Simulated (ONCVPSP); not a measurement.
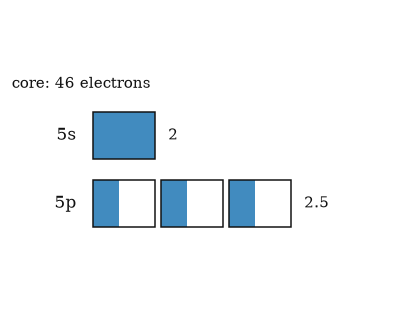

Fig. 1: The valence shells of the reference configuration: a box for each of the 2l + 1 orbitals, shaded by the share of the shell that is filled, with the electron count at the right.

**Pseudopotential generation for Sb (part 1 of 2)**

- system: antimony (Sb, Z = 51), core [Kr] 4d10, reference valence 5s2 5p2.5 (an ion of charge +0.5), valence charge 5.
- method: ONCV potential, PBE, fully relativistic, made with ONCVPSP 4.0.1

**Input**
```
# ATOM AND REFERENCE CONFIGURATION
# atsym  z   nc   nv     iexc    psfile
  Sb 51.00    9    2        4      upf
#
#   n    l    f
    1    0    2.00
    2    0    2.00
    2    1    6.00
    3    0    2.00
    3    1    6.00
    3    2   10.00
    4    0    2.00
    4    1    6.00
    4    2   10.00
    5    0    2.00
    5    1    2.50
#
# PSEUDOPOTENTIAL AND OPTIMIZATION
# lmax
    2
#
#   l,   rc,      ep,       ncon, nbas, qcut
    0    1.80    0.00    5   10    3.70
    1    2.45    0.00    5    9    2.80
    2    2.40    0.05    4    8    4.40
#
# LOCAL POTENTIAL
# lloc, lpopt,  rc(5),   dvloc0
    4    5    1.65    0.00
#
# VANDERBILT-KLEINMAN-BYLANDER PROJECTORs
# l, nproj, debl
    0    2    1.50
    1    2    2.30
    2    3    2.70
#
# MODEL CORE CHARGE
# icmod, fcfact, rcfact
    3    5.25    1.15
#
# LOG DERIVATIVE ANALYSIS
# epsh1, epsh2, depsh
   -2.00    5.00    0.02
#
# OUTPUT GRID
# rlmax, drl
    6.00    0.01
#
# TEST CONFIGURATIONS
# ncnf
    4
# nvcnf
#   n    l    f
    2
    5    0    2.00
    5    1    3.00
#
    2
    5    0    2.00
    5    1    2.00
#
    2
    5    0    2.00
    5    1    1.00
#
    2
    5    0    1.00
    5    1    3.00
#
```

Hardware: 1 CPU thread, shared host.

Command:
```bash
oncvpspr.x < Sb.dat > Sb.out
```

**The program's output (extracts)**
```
ONCVPSP  (Optimized Norm-Conservinng Vanderbilt PSeudopotential)
relativistic version 4.0.1

#   n    l    f        energy (Ha)
    1    0    2.00    -1.1131067D+03
    2    0    2.00    -1.6945542D+02
    2    1    6.00    -1.4928187D+02    -1.5853600D+02
    3    0    2.00    -3.3344034D+01
    3    1    6.00    -2.7174483D+01    -2.8882074D+01
    3    2   10.00    -1.8943952D+01    -1.9298805D+01
    4    0    2.00    -5.6142315D+00
    4    1    6.00    -3.7901394D+00    -4.1057195D+00
    4    2   10.00    -1.3609471D+00    -1.4066639D+00
    5    0    2.00    -6.0920242D-01
    5    1    2.50    -2.9635440D-01    -3.2103040D-01

Reference configufation results
  iterations    26
  all-electron total energy (Ha)   -6.48337683D+03

Begin loop to  construct optimized pseudo wave functions
and semi-local pseudopoentials for all angular momenta

   Wellstate for l =  0  n =  6 kap= -1
     eigenvalue =   0.8908
     asymptotic potential =   1.3908
     half-point radius =  3.1362

Calculating optimized projector #   1

 for l=   0

    Fraction of norm inside rc  0.324569
    Optimizing pswf for qcut=   3.70 a_B^-1,  ecut=   6.86 Ha
    Residual kinetic energy error=  1.02D-03 Ha

    Energy error per electron        Cutoff
         Ha          eV             Ha
         0.01000     0.27211        4.78
         0.00100     0.02721        7.27
         0.00010     0.00272       50.89
         0.00001     0.00027       90.13

Calculating optimized projector #   2

 for l=   0

    Fraction of norm inside rc  0.178420
    Optimizing pswf for qcut=   3.70 a_B^-1,  ecut=   6.86 Ha
    Residual kinetic energy error=  8.86D-03 Ha

    Energy error per electron        Cutoff
         Ha          eV             Ha
         0.01000     0.27211        7.05
         0.00100     0.02721       68.66
         0.00010     0.00272      112.11
         0.00001     0.00027      123.19

   Wellstate for l =  1  n =  7 kap= -2
     eigenvalue =   2.0036
     asymptotic potential =   2.5036
     half-point radius =  4.1784

Calculating optimized projector #   1

 for l=   1

    Fraction of norm inside rc  0.410844
    Optimizing pswf for qcut=   2.80 a_B^-1,  ecut=   3.92 Ha
    Residual kinetic energy error=  3.63D-03 Ha

    Energy error per electron        Cutoff
         Ha          eV             Ha
         0.01000     0.27211        1.70
         0.00100     0.02721       10.42
         0.00010     0.00272       37.26
         0.00001     0.00027       43.75

Calculating optimized projector #   2

 for l=   1

    Fraction of norm inside rc  0.148897
    Optimizing pswf for qcut=   2.80 a_B^-1,  ecut=   3.92 Ha
    Residual kinetic energy error=  4.76D-02 Ha

    Energy error per electron        Cutoff
         Ha          eV             Ha
         0.01000     0.27211        6.41
         0.00100     0.02721       15.08
         0.00010     0.00272       38.51
         0.00001     0.00027       45.82

   Wellstate for l =  1  n =  7 kap=  1
     eigenvalue =   1.9790

Calculating optimized projector #   1

 for l=   1

    Fraction of norm inside rc  0.456090
    Optimizing pswf for qcut=   2.80 a_B^-1,  ecut=   3.92 Ha
    Residual kinetic energy error=  3.68D-03 Ha

    Energy error per electron        Cutoff
         Ha          eV             Ha
         0.01000     0.27211        1.76
         0.00100     0.02721       11.43
         0.00010     0.00272       38.14
         0.00001     0.00027       44.39

Calculating optimized projector #   2

 for l=   1

    Fraction of norm inside rc  0.155361
    Optimizing pswf for qcut=   2.80 a_B^-1,  ecut=   3.92 Ha
    Residual kinetic energy error=  4.14D-02 Ha

    Energy error per electron        Cutoff
         Ha          eV             Ha
         0.01000     0.27211        6.45
         0.00100     0.02721       16.45
         0.00010     0.00272       41.78
         0.00001     0.00027       49.65

   Wellstate for l =  2  n =  5 kap= -3
     eigenvalue =   0.0500
     asymptotic potential =   0.5500
     half-point radius =  6.6175

   Wellstate for l =  2  n =  7 kap= -3
     eigenvalue =   2.7500
     asymptotic potential =   3.2500
     half-point radius =  4.0847

   Wellstate for l =  2  n =  8 kap= -3
     eigenvalue =   5.4500
     asymptotic potential =   5.9500
     half-point radius =  3.7864

Calculating optimized projector #   1

 for l=   2

    Fraction of norm inside rc  0.105769
    Optimizing pswf for qcut=   4.40 a_B^-1,  ecut=   9.66 Ha
    Residual kinetic energy error=  2.86D-04 Ha

    Energy error per electron        Cutoff
         Ha          eV             Ha
         0.01000     0.27211        1.71
         0.00100     0.02721        7.46
         0.00010     0.00272       23.46
         0.00001     0.00027       40.90

Calculating optimized projector #   2

 for l=   2

    Fraction of norm inside rc  0.165578
    Optimizing pswf for qcut=   4.40 a_B^-1,  ecut=   9.66 Ha
    Residual kinetic energy error=  8.01D-02 Ha

    Energy error per electron        Cutoff
         Ha          eV             Ha
         0.01000     0.27211       44.42
         0.00100     0.02721       53.59
         0.00010     0.00272       69.37
         0.00001     0.00027      103.78

Calculating optimized projector #   3

 for l=   2

    Fraction of norm inside rc  0.168241
    Optimizing pswf for qcut=   4.40 a_B^-1,  ecut=   9.66 Ha
    Residual kinetic energy error=  3.92D-01 Ha

    Energy error per electron        Cutoff
         Ha          eV             Ha
         0.01000     0.27211       57.84
         0.00100     0.02721       68.45
         0.00010     0.00272       86.62
         0.00001     0.00027      126.31

   Wellstate for l =  2  n =  5 kap=  2
     eigenvalue =   0.0500

   Wellstate for l =  2  n =  7 kap=  2
     eigenvalue =   2.7477

   Wellstate for l =  2  n =  8 kap=  2
     eigenvalue =   5.4431

Calculating optimized projector #   1

 for l=   2

    Fraction of norm inside rc  0.109239
    Optimizing pswf for qcut=   4.40 a_B^-1,  ecut=   9.66 Ha
    Residual kinetic energy error=  2.35D-04 Ha

    Energy error per electron        Cutoff
         Ha          eV             Ha
         0.01000     0.27211        1.67
         0.00100     0.02721        7.02
         0.00010     0.00272       21.29
         0.00001     0.00027       40.28

Calculating optimized projector #   2

 for l=   2

    Fraction of norm inside rc  0.166386
    Optimizing pswf for qcut=   4.40 a_B^-1,  ecut=   9.66 Ha
    Residual kinetic energy error=  6.37D-02 Ha

    Energy error per electron        Cutoff
         Ha          eV             Ha
         0.01000     0.27211       41.66
         0.00100     0.02721       52.98
         0.00010     0.00272       68.14
         0.00001     0.00027      101.41

Calculating optimized projector #   3

 for l=   2

    Fraction of norm inside rc  0.170332
    Optimizing pswf for qcut=   4.40 a_B^-1,  ecut=   9.66 Ha
    Residual kinetic energy error=  3.89D-01 Ha

    Energy error per electron        Cutoff
         Ha          eV             Ha
         0.01000     0.27211       44.29
         0.00100     0.02721       66.45
         0.00010     0.00272       80.91
         0.00001     0.00027      113.59

Construct Vanderbilt / Kleinmman-Bylander projectors

B matrix Hermiticity error, ll=  0  kap= -1
   1   2    1.2848D-04

  Orthonormal projector coefficients  1.2639E+01  2.5691E+00

B matrix Hermiticity error, ll=  1  kap= -2
   1   2   -1.2479D-04

  Orthonormal projector coefficients  4.9286E+00  9.3560E-01

B matrix Hermiticity error, ll=  1  kap=  1
   1   2   -1.3079D-04

  Orthonormal projector coefficients  5.0035E+00  1.0445E+00

B matrix Hermiticity error, ll=  2  kap= -3
   1   2   -1.0050D-04
   1   3    1.1640D-04
   2   3    1.9054D-04

  Orthonormal projector coefficients -1.1724E+01  6.4632E+00  8.3434E-01

B matrix Hermiticity error, ll=  2  kap=  2
   1   2   -1.0085D-04
   1   3    1.1521D-04
   2   3    1.9329D-04

  Orthonormal projector coefficients -7.1966E+01  3.7104E+00  8.3207E-01

 Orthonormal scalar projector coefficients, l =  1
  4.9467E+00  9.7433E-01  4.2711E-03  2.1965E-04

 Orthonormal spin-orbit projector coefficients, l =  1
 -3.2385E-01  1.6864E-01  4.0762E-02 -8.1242E-03

 Orthonormal scalar projector coefficients, l =  2
 -2.7277E+01 -6.9005E+00  3.7854E+00  7.6699E-01  1.4071E-04  3.6299E-05

 Orthonormal spin-orbit projector coefficients, l =  2
  2.9933E+01 -4.8146E+00  7.8092E-02  8.3499E-03 -4.1494E-03 -2.1210E-03

Model core correction analysis
  based on d2Exc/dn_idn_j

d2excae - all-electron derivatives

   -2.287440D-02   -1.850565D-02
   -1.850543D-02   -1.960369D-02

d2excps - pseudofunction derivatives with no core correction

   -3.715490D-02   -2.685616D-02
   -2.685856D-02   -2.628928D-02

rms 2nd derivative error    9.850578E-03

rmatch, rhocmatch    1.7665    0.6598

Teter function model core charge with specified parameters

d2excps - pseudofunction derivatives with core correction

   -3.045593D-02   -2.396773D-02
   -2.396766D-02   -2.531501D-02

rms 2nd derivative error    6.119009E-03

Pseudoatom total energy   -5.331820

Diagnostic tests using Vanderbilt-Kleinman-Bylander pseudopotentials
  relativistic with J = L +/- 1/2 projectors

   l  kap   rcore       rmatch      e in        delta e    norm test   slope test

   0  -1   1.8092840   1.8642178  -0.6092024  -0.0000022   1.0000320   0.9999063
   0  -1   1.8092840   1.8642178   0.8907976   0.0000091   0.9998259   0.9998259

   1  -2   2.4547302   2.5292611  -0.2963544  -0.0000013   1.0000208   1.0000431
   1   1   2.4547302   2.5292611  -0.3210304   0.0000007   1.0000238   1.0000209
   1  -2   2.4547302   2.5292611   2.0036456   0.0000232   1.0002341   1.0002341
   1   1   2.4547302   2.5292611   1.9772493   0.0000260   1.0002189   1.0002189

   2  -3   2.4110700   2.4842753   0.0500000   0.0000036   1.0000823   1.0000823
   2   2   2.4110700   2.4842753   0.0476833   0.0000052   1.0000756   1.0000756
   2  -3   2.4110700   2.4842753   2.7500000   0.0000071   1.0003350   1.0003350
   2   2   2.4110700   2.4842753   2.7431102   0.0000086   1.0002660   1.0002660
run_diag_r: lschvkbbe ERROR   3   2  -3  60  5.44999999E+00  4.85499999E+00
   2  -3   2.4110700   2.4842753   5.4500000  -0.5950000   0.0601229   0.1435711
   2   2   2.4110700   2.4842753   5.4422879   0.0000957   1.0002384   1.0002384

Diagnostic tests using Vanderbilt-Kleinman-Bylander pseudopotentials
  relativistic with scalar and spin-orbit non-local projectors

   l  kap   rcore       rmatch      e in        delta e    norm test   slope test

   0  -1   1.8092840   1.8642178  -0.6092024  -0.0000022   1.0000320   0.9999063
   0  -1   1.8092840   1.8642178   0.8907976   0.0000091   0.9998259   0.9998259

   1  -2   2.4547302   2.5292611  -0.2963544  -0.0003908   0.9997468   0.9917348
   1   1   2.4547302   2.5292611  -0.3210304  -0.0004250   0.9998200   0.9944489
   1  -2   2.4547302   2.5292611   2.0036456  -0.0000323   1.0001110   1.0001110
   1   1   2.4547302   2.5292611   1.9772493   0.0000049   1.0001497   1.0001497

   2  -3   2.4110700   2.4842753   0.0500000  -0.0027912   1.0003462   1.0003462
   2   2   2.4110700   2.4842753   0.0476833   0.0041850   0.9995478   0.9995478
   2  -3   2.4110700   2.4842753   2.7500000  -0.0024535   0.9992025   0.9992025
   2   2   2.4110700   2.4842753   2.7431102   0.0036732   1.0016097   1.0016097
run_diag_r: lschvkbbe ERROR   3   2  -3  60  5.44999999E+00  4.85499999E+00
   2  -3   2.4110700   2.4842753   5.4500000  -0.5950000   0.0606332   0.1448984
   2   2   2.4110700   2.4842753   5.4422879   0.0001641   1.0003990   1.0003990

Ghost test for J = L + 1/2

 Testing for bound ghosts
   n   l    E NL Schr. Eq   E Basis Diag.   E Cutoff

   1   0       -0.609205       -0.605828    136.07

   2   1       -0.296356       -0.294603     65.38

   3   2       -0.038542        0.019262     75.71

 Testing for highly-localized positive-energy ghosts
       l    <radius>/rc     E Basis Diag.   E Cutoff

       0        0.262462        0.700203    136.07  WARNING - GHOST(+)

       1        0.985708        4.102220     65.38  WARNING - GHOST(+)

       2        0.952279        1.191161     75.71  WARNING - GHOST(+)

       2        0.873255       43.703292     75.71  WARNING - GHOST(+)

Ghost test for J = L - 1/2

 Testing for bound ghosts
   n   l    E NL Schr. Eq   E Basis Diag.   E Cutoff

   1   0       -0.609205       -0.605828    136.07

   2   1       -0.321030       -0.319779     65.38

       2                      -44.561696     75.71  WARNING - GHOST(-)
   3   2       -0.039122        0.017302     75.71

 Testing for highly-localized positive-energy ghosts
       l    <radius>/rc     E Basis Diag.   E Cutoff

       0        0.262462        0.700203    136.07  WARNING - GHOST(+)

       1        0.778558        4.276537     65.38  WARNING - GHOST(+)

       2        0.908474        7.017708     75.71  WARNING - GHOST(+)

       2        0.425119       18.679593     75.71  WARNING - GHOST(+)

Test configuration 0
```

(Continued in part 2.) Outcome of the run: generated, with a ghost state.

The ONCVPSP run behind this took 7.8 s of wall time on one thread (processor not recorded).
